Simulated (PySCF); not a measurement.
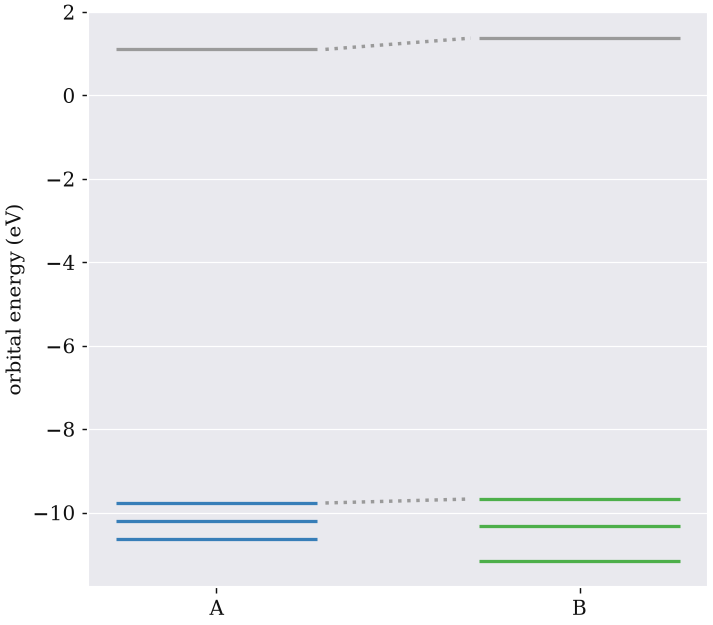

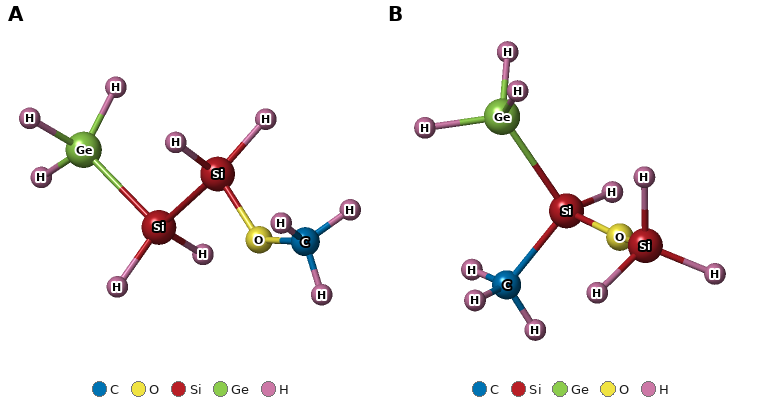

Related molecules: A is CH₁₀GeOSi₂, SMILES CO[SiH2][SiH2][GeH3], singlet; B is CH₁₀GeOSi₂, SMILES C[Si@@H]([GeH3])O[SiH3], singlet. Frontier orbital energies, ωB97X-D/def2-SVPD with PySCF 2.14.0, at a GFN2-xTB geometry (no frequency check); drawn are at most three filled levels and, in grey, the LUMO with any level within 0.03 eV of it; dotted lines join the HOMOs and the LUMOs.

**What does the change do to the frontier levels?**

From A to B the HOMO rises by 0.10 eV and the LUMO rises by 0.27 eV, so the separation goes from 10.87 to 11.05 eV.

Caveats, for all or some of the runs: empty levels above zero depend strongly on the basis; one conformer of a flexible molecule; the tight-binding geometry is rougher than a DFT one and adds to the error.

Of two timed runs behind this (TDDFT wB97X-D/def2-SVPD; inputs of 15 atoms), the shorter took 51 s of wall time and the longer 54 s, on one thread of Arm Neoverse V1. The hosts were shared, so the times are rough.
